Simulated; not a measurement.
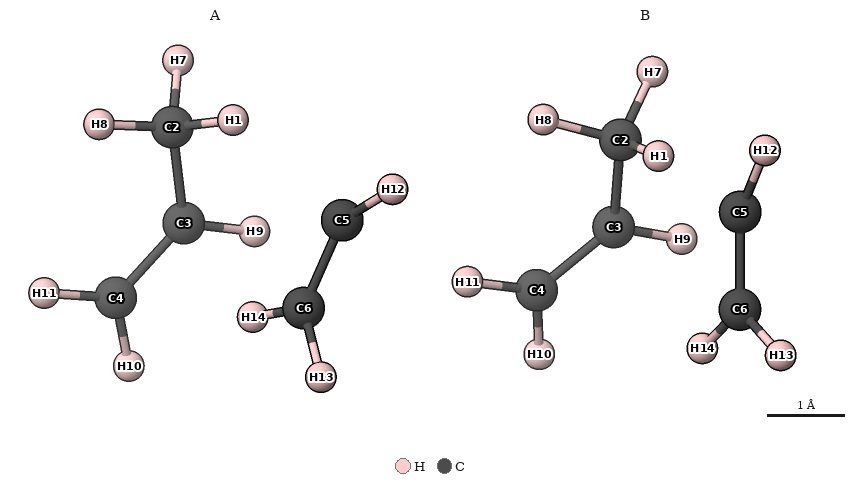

Two geometries of C5H9 (multiplicity 2) (started from a transition state, displaced along its imaginary mode), drawn at one scale. One is the start of a relaxation, the other its converged end. A ball-and-stick model, seen from a free direction.

Level of theory: UKS PBE0-D4/def2-TZVP. Settings: force threshold 0.005 eV/Å; at most 200 steps.

> Which geometry has the lower energy?

Structure A is the relaxed one. The largest move after the best rigid fit is that of H12, 0.99 Å. Largest moves by element: H 0.99 Å, C 0.51 Å. Near-neighbour distances that change, for instance: H1–C2 0.850 → 1.095 Å, C2–C3 1.524 → 1.489 Å, C3–C4 1.313 → 1.326 Å, C2–H7 1.106 → 1.094 Å. Bond angles that change, for instance: C6–C5–H12 146.4° → 138.4°, C5–C6–H13 116.6° → 121.4°, H1–C2–H8 111.1° → 108.2°. Over 22 accepted moves (24 points after the start) the energy falls by 182.4 kJ/mol. Largest force component: 16 eV/Å at the start, 0.0032 eV/Å at the end. The line search rejected the trial steps at points 6, 16 of the run, counted from 0.

Timing: the PBE0-D4/def2-TZVP run behind this (14 atoms in its input) took 81 s of wall time on one NVIDIA H100 GPU, with 2 threads (processor not recorded). The GPU was shared, so the time is rough. The program was a development build.
